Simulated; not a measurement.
# Germanene monolayer in a perpendicular field, part 2 of 2

What dipole does a perpendicular field induce in the germanene monolayer? A positive field points along +c.

Plane-wave DFT, PBE-D3(BJ), built-in PAW (set soft_1); PAW set soft_1.

So far. Step 2 (Relaxing the slab): The lattice constant a goes from 4.060 to 4.021 Å.

**3. Single point, field 0**

A sawtooth potential applies the field, turning back in the middle of the vacuum. With the dipole correction the typed value is the field outside the slab. The induced dipole is small, so the SCF threshold is tight.

The cell differs from the one that the last finished run ended in (c 32.390 → 18.686 Å).

The input, input.yaml:

```yaml
crystal:
  lattice:
    - [4.0213476815, 0.0, 0.0]
    - [-2.0106738408, 3.4825892496, 0.0]
    - [0.0, 0.0, 18.6859063181]
  atoms:
    - { symbol: Ge, position: [0.6666666667, 0.3333333333, 0.4816464263] }
    - { symbol: Ge, position: [0.3333333333, 0.6666666667, 0.5183535737] }
kpoints:
  mp_grid: { grid: [12, 12, 1] }
  band_path:
    path: [[0, 0, 0], [0.5, 0, 0], [0.33333333, 0.33333333, 0], [0, 0, 0]]
    npoints: 16
hamiltonian:
  xc: pbe
  dispersion: d3bj
  pseudopotentials: { kind: paw, paw: { folder: soft_1 } }
scf:
  occupations: { method: fermi_dirac, width: 0.02585 }
  convergence: { dr2_threshold: 1.0e-10 }
efield:
  axis: 3
  dipole_correction: true
  ramp_position: 0.97
  ramp_width: 0.06
  amplitude: 0
output:
  dos: { projected: true, e_range: [-6, 5] }
  write_potential: true
  write_density: true
  volumetric_format: npy
  elf: true
```

Launch:

```console
> dft run input.yaml --threads 2 --pin off --max-ram 3072MiB --backend cpu --events-out ev --progress --plain --runs-dir out
```

Numbers of over 12 decimals in the logs are rounded to 6 here.

The log of the run:

```text
[...]
Crystal: 2 atoms, lattice volume = 261.691 Å³
Basis set: ecut = 420 eV, 5127 PW (Γ)
Bands: 18, of which v1, the nominal top of the filled ones, is band 14 counted from 1 (13 counted from 0)
Symmetry: 6 space group operations
k-points: 19 of 144 (time reversal used)
[...]
SCF iter   1: F=—  HF=-8589.464864 eV  |F-HF|=—  |Δ(HF+E_count)|=         —  Δρ=1.34e-2  dr2=5.42e-1  ethr=1.92e-3  p=0.000 e·Å  D=7.26e-15 V/Å  ΔV_dip=-0.00 eV  dr2_dipole=2.18e-12  V_vac-E_F(+/−)=5.55/5.55 eV  ⟨swp⟩=1.0  Hψ=2416  notcnv=0
efield: sawtooth ramp at fractional position 0.9700 (set: `efield.ramp_position`, or a place that a band, a saddle search or an elastic batch's reference lends), width 0.0600; the density the first Hamiltonian is built on has a dipole p = 0.000 e·Å; the dipole correction subtracts the counter field D = 7.26e-15 V/Å, which shifts the + side's vacuum level by -0.00 eV against the − side's; the planar-averaged density in the ramp window peaks in size at 1.0e-6 e/Å³
[...]
SCF iter   2: F=—  HF=-8589.337005 eV  |F-HF|=—  |Δ(HF+E_count)|=   1.28e-1  Δρ=3.44e-3  dr2=3.51e-2  ethr=1.92e-3  p=0.000 e·Å  D=1.98e-5 V/Å  ΔV_dip=-0.00 eV  dr2_dipole=9.82e-9  V_vac-E_F(+/−)=4.42/4.42 eV  ⟨swp⟩=4.0  Hψ=824  notcnv=0
[...]
SCF iter   9: F=-8589.331074 eV  HF=-8589.331074 eV  |F-HF|=7.28e-12  |Δ(HF+E_count)|=   1.28e-9  Δρ=5.79e-8  dr2=1.49e-11  ethr=1.00e-12  p=0.000 e·Å  D=1.95e-7 V/Å  ΔV_dip=-0.00 eV  dr2_dipole=8.47e-13  V_vac-E_F(+/−)=4.47/4.47 eV  ⟨swp⟩=5.1  Hψ=1015  notcnv=0
SCF 1 converged in 9 iterations: F = -8589.331074 eV  dr2 = 1.49e-11
[...]
NSCF: frozen V_eff on 49 k-points
efield: sawtooth ramp at fractional position 0.9700 (kept from the solve that this one continues, or follows in the run), width 0.0600; the density the first Hamiltonian is built on has a dipole p = 0.000 e·Å; the dipole correction subtracts the counter field D = 1.95e-7 V/Å, which shifts the + side's vacuum level by -0.00 eV against the − side's; the planar-averaged density in the ramp window peaks in size at 1.0e-6 e/Å³
[...]
SCF converged after 9 iterations
Free energy (F): -8589.331074 eV
[...]
Internal energy: -8589.330079 eV  (E = F + TS)
E sigma→0 (E₀):  -8589.330576 eV
Entropy (-TS):   -0.000995 eV (-0.498 meV/atom)
Fermi energy:    -2.266859 eV
Dipole field:    D = -0.000001 V/Å  (p = -0.000001 e·Å, saw-weighted, corrected)
Work function:   Φ+ = 4.4652 eV   Φ− = 4.4652 eV
Levels:          The Fermi level and band energies are counted from a zero that moves with the ramp; work functions are not
[...]
--- Band table (eV; the first three rows and the last of 19) ---
  k-point 0: bands = [... 10 lower, -13.5733, -5.7998, -2.7010, -2.7010, -1.6646, 0.0346, 1.6453, 1.6453]
  k-point 1: bands = [... 10 lower, -13.4966, -5.8501, -3.5689, -2.8618, -0.8033, 0.0714, 1.5479, 1.9377]
  k-point 2: bands = [... 10 lower, -13.2683, -6.2323, -4.3496, -3.2310, -0.2201, 0.1405, 1.8213, 2.3446]
  k-point 18: bands = [... 10 lower, -10.5020, -10.5020, -6.0085, -2.2669, -2.2669, 2.1435, 4.0703, 4.0703]
```

Elapsed: 9 s, on 2 threads of Arm Neoverse V1, shared host; peak memory 0.44 GiB.

This step gave:

```
energy at zero smearing   : -8589.3306 eV
work function, upper face : 4.465 eV
dipole along the normal   : -1.28e-6 e·Å
```

Running mean over a fixed 2.5 Å (it still follows the layers) of the planar mean; the ramp of the sawtooth is left out. Table of electron's electrostatic potential energy less the Fermi level by z:

```tsv
z (Å)	electron's electrostatic potential energy less the Fermi level (eV)
3	4.47
4	4.46
5	4.46
6	4.42
7	3.76
8	0.184
9	-3.64
10	-2.82
11	1.64
12	4.16
13	4.44
14	4.46
15	4.47
```

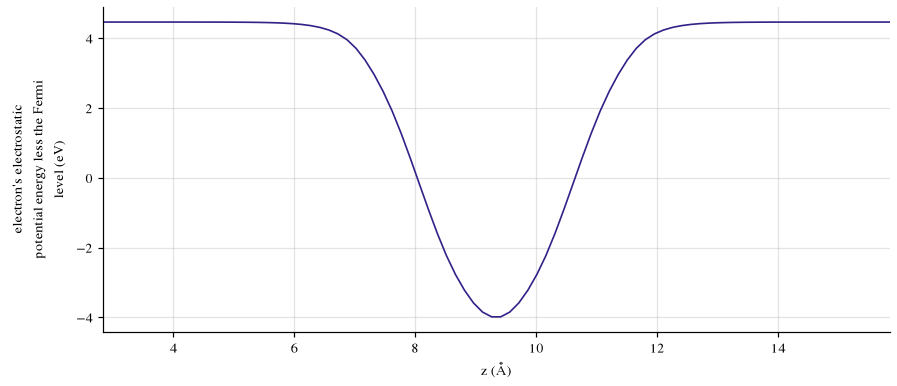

Electron's electrostatic potential energy less the Fermi level, plotted against z.

The density of states has structure finer than the step of the table below, so its rows give means over 0.5 eV, whole bins alone (the curve runs from -6 to 1.99 eV). Peaks (eV: height): -3.57: 1.91, -2.11: 5.80, -1.53: 2.11, 0.75: 3.15.

Table of density of states by energy, zero at the Fermi level; means over each step:

```tsv
energy (eV)	density of states (states/eV a cell)
-5.5	0.347
-5.0	0.301
-4.5	0.286
-4.0	0.313
-3.5	0.680
-3.0	0.610
-2.5	0.793
-2.0	2.14
-1.5	1.91
-1.0	1.52
-0.5	0.566
0.0	0.0803
0.5	0.712
1.0	1.16
1.5	0.913
```

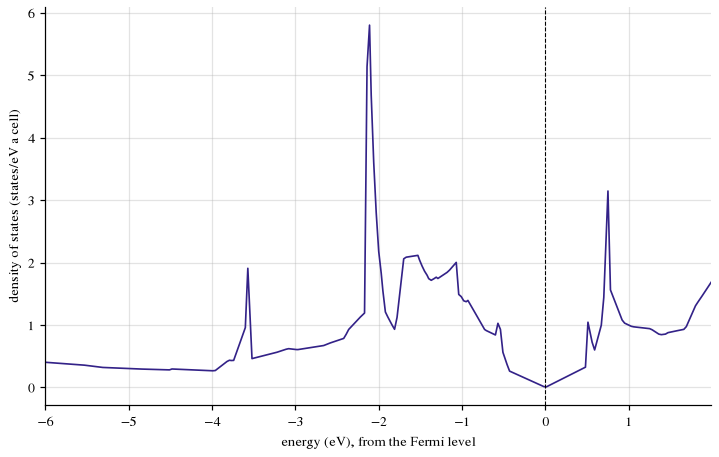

Density of states against energy.

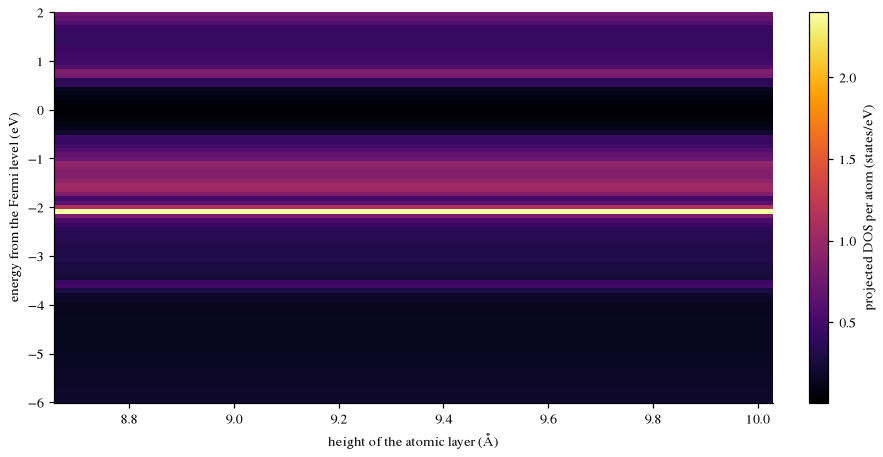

Projected DOS per atom over height of the atomic layer and energy from the Fermi level. Layers: Ge Ge from below.

Electronic bands along the path, in eV, zero at the Fermi level:

```tsv
point	band 12	band 13	band 14	band 15	band 16	band 17	band 18
Γ	-3.53	-0.43	-0.43	0.60	2.30	3.91	3.91
M	-7.40	-1.99	-1.17	0.69	1.68	5.46	6.35
K	-8.24	-3.74	0.00	0.00	4.41	6.34	6.34
Γ	-3.53	-0.43	-0.43	0.60	2.30	3.91	3.91
```

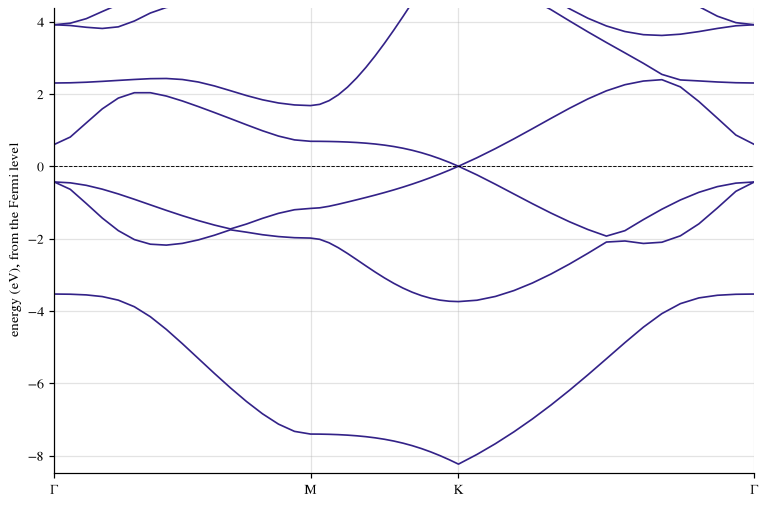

Electronic bands along the path.

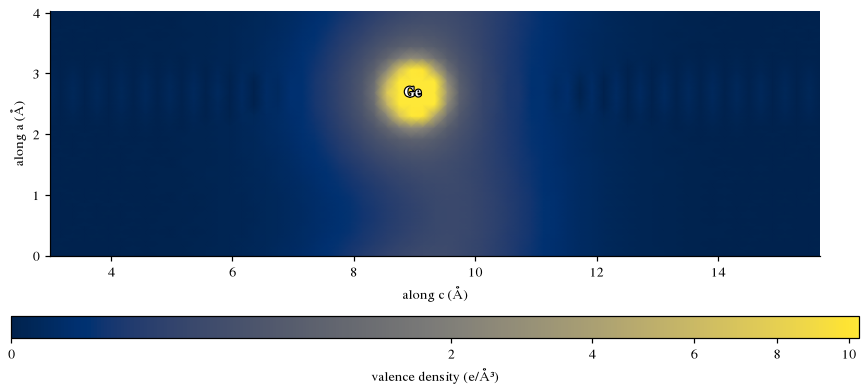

Valence density in the ca plane at fractional y = 0.333, with atoms of Ge within 0.2 Å of it. It is the smooth field of the valence electrons, not physical close to the nuclei. The colour scale is stretched toward low values. The far vacuum is left out of the map.

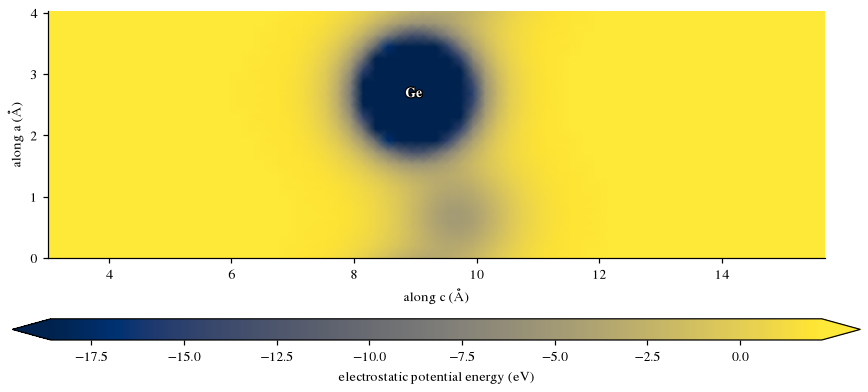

Electrostatic potential energy in the ca plane at fractional y = 0.333, with atoms of Ge within 0.2 Å of it. With pseudopotentials it is smooth inside the atoms' cores, unlike the true potential. The far vacuum is left out of the map.

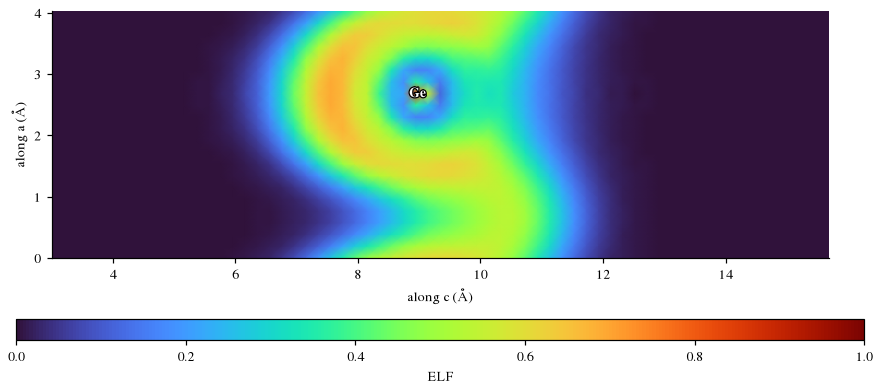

ELF in the ca plane at fractional y = 0.333, with atoms of Ge within 0.2 Å of it. It is the smooth field of the valence electrons, not physical close to the nuclei. The far vacuum is left out of the map.

The work function of the upper face is 4.47 eV.

**4. Single point, field 0.1 V/Å**

Changes to input.yaml since step 3:

```diff
@@ -23,7 +23,6 @@
   dipole_correction: true
-  ramp_position: 0.97
-  ramp_width: 0.06
-  amplitude: 0
+  ramp_position: 0.9411
+  ramp_width: 0.1177
+  amplitude: 0.1
 output:
-  dos: { projected: true, e_range: [-6, 5] }
   write_potential: true
@@ -31,2 +30 @@
   volumetric_format: npy
-  elf: true
```

The log of the run:

```text
[...]
Crystal: 2 atoms, lattice volume = 261.691 Å³
Basis set: ecut = 420 eV, 5127 PW (Γ)
Bands: 18, of which v1, the nominal top of the filled ones, is band 14 counted from 1 (13 counted from 0)
Symmetry: 6 space group operations
k-points: 19 of 144 (time reversal used)
[...]
--- Band table (eV; the first three rows and the last of 19) ---
  k-point 0: bands = [... 10 lower, -13.5739, -5.8005, -2.7016, -2.7016, -1.6654, 0.0289, 1.6446, 1.6446]
  k-point 1: bands = [... 10 lower, -13.4973, -5.8507, -3.5696, -2.8624, -0.8042, 0.0663, 1.5448, 1.8972]
  k-point 2: bands = [... 10 lower, -13.2690, -6.2330, -4.3503, -3.2317, -0.2211, 0.1370, 1.8017, 2.1661]
  k-point 18: bands = [... 10 lower, -10.5037, -10.5016, -6.0092, -2.2720, -2.2630, 2.1420, 4.0658, 4.0716]
[key lines of the parts left out:]
SCF converged after 9 iterations
Free energy (F): -8589.332403 eV
Fermi energy:    -2.267494 eV
Dipole field:    D = 0.018375 V/Å  (p = 0.026574 e·Å, saw-weighted, corrected)
```

Wall time 9 s (2 threads); peak memory 0.41 GiB; 18 s of CPU time.

The dipole is 0.0266 e·Å.

**5. Single point, field -0.1 V/Å**

Changes to input.yaml since step 4:

```diff
@@ -25,3 +25,3 @@
   ramp_width: 0.1177
-  amplitude: 0.1
+  amplitude: -0.1
 output:
```

The log of the run:

```text
[...]
Crystal: 2 atoms, lattice volume = 261.691 Å³
Basis set: ecut = 420 eV, 5127 PW (Γ)
Bands: 18, of which v1, the nominal top of the filled ones, is band 14 counted from 1 (13 counted from 0)
Symmetry: 6 space group operations
k-points: 19 of 144 (time reversal used)
[...]
--- Band table (eV; the first three rows and the last of 19) ---
  k-point 0: bands = [... 10 lower, -13.5741, -5.8006, -2.7018, -2.7018, -1.6656, 0.0287, 1.6445, 1.6445]
  k-point 1: bands = [... 10 lower, -13.4974, -5.8509, -3.5697, -2.8626, -0.8043, 0.0661, 1.5447, 1.8972]
  k-point 2: bands = [... 10 lower, -13.2691, -6.2331, -4.3505, -3.2318, -0.2212, 0.1369, 1.8015, 2.1660]
  k-point 18: bands = [... 10 lower, -10.5038, -10.5018, -6.0093, -2.2721, -2.2631, 2.1419, 4.0656, 4.0715]
[key lines of the parts left out:]
SCF converged after 9 iterations
Free energy (F): -8589.332403 eV
Fermi energy:    -2.267646 eV
Dipole field:    D = -0.018375 V/Å  (p = -0.026573 e·Å, saw-weighted, corrected)
```

Elapsed: 9.1 s, on 2 threads; peak memory 0.41 GiB.

The dipole is -0.0266 e·Å.

**6. Response, atoms held**

This step: plane-wave DFT, PBE-D3(BJ), built-in PAW (set soft_1); response to a field along the normal, atoms held; PAW set soft_1.

The dipoles give the slope, and the difference of two potentials shows where the field is screened.

Numbers from this step:

* equivalent conductor thickness p/(ε₀AE): 3.433 Å
* distance between the outer atoms: 0.6859 Å

Dipole of the cell against applied field:

```tsv
applied field (V/Å)	dipole of the cell (e·Å)
-0.1000	-0.0266
0.0000	-1.3e-6
0.1000	0.0266
```

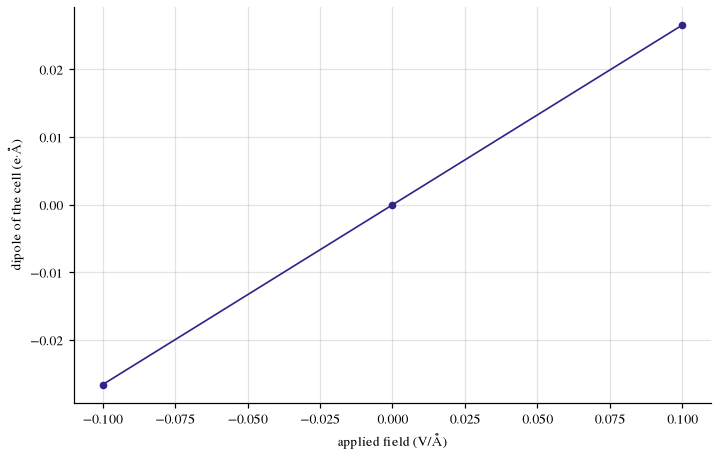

Dipole of the cell against applied field.

Local field over the applied field, running mean. From the potentials at -0.1 and 0.1 V/Å; running mean over 2.5 Å. Table of local field over applied field by z:

```tsv
z (Å)	local field over applied field
5	0.992
6	0.946
7	0.732
8	0.369
9	0.0955
10	0.164
11	0.478
12	0.827
13	0.970
14	0.996
```

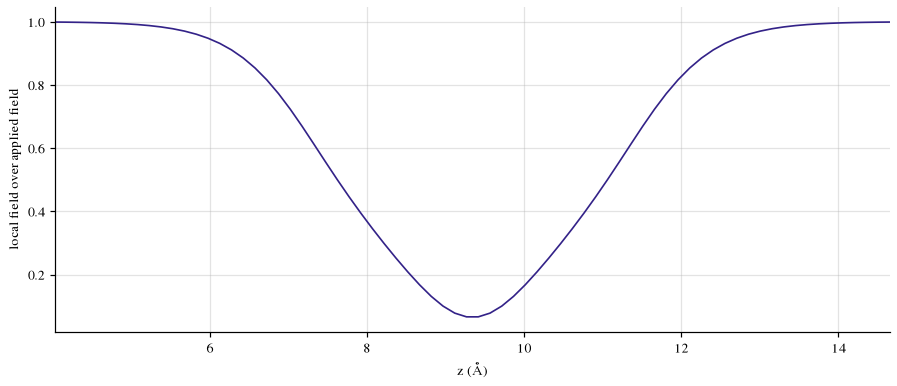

Local field over applied field against z.

Electrons, planar mean, per unit field. The induced electron density by z:

```tsv
z (Å)	induced electron density (e/Å³ per V/Å)
5	3.4e-5
6	2.7e-4
7	0.00159
8	0.00391
9	-7.6e-4
10	6.4e-5
11	-0.00362
12	-9.5e-4
13	-1.4e-4
14	-1.7e-5
```

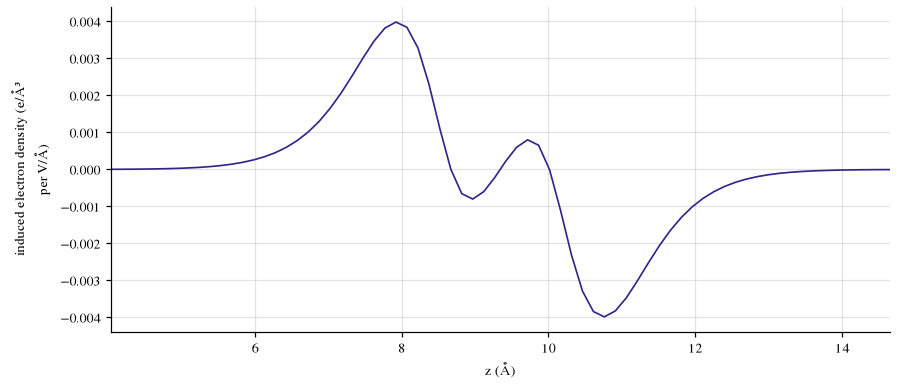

Induced electron density, plotted against z.

By hand: between -0.1 and 0.1 V/Å the dipole changes by 0.05315 e·Å, a slope of 0.2657 e·Å²/V. A perfect conductor of thickness t has p = ε₀AEt, so t = 180.95 × 0.2657 / 14.005 = 3.43 Å (e/ε₀ = 180.95 V·Å, A in Å²).

The induced dipole is that of a conductor 3.43 Å thick.

**7. What came out**

```
gap without field                          : none
work function, upper face                  : 4.47 eV
equivalent conductor thickness, atoms held : 3.43 Å
```

What this shows: The induced dipole equals that of a perfect conductor 3.43 Å thick, while the outer atoms lie 0.69 Å apart. There is no gap over 0.03 eV, with or without the field. Spin-orbit coupling is left out.

[Logs are printed without paths, hosts, clocks, repeated set-up lines and the standing remarks that a program may print on its own settings, such as how far it seeks lower states.]

[Hosts, paths, dates, database ids (printed as entryN), source tags and the programs' standing remarks are cut or masked in the printed files.]

[Maps of the electrostatic potential energy from the program leave out the sawtooth potential of an applied field or a dipole correction, so their vacuum need not be flat; planar profiles and work functions include it.]
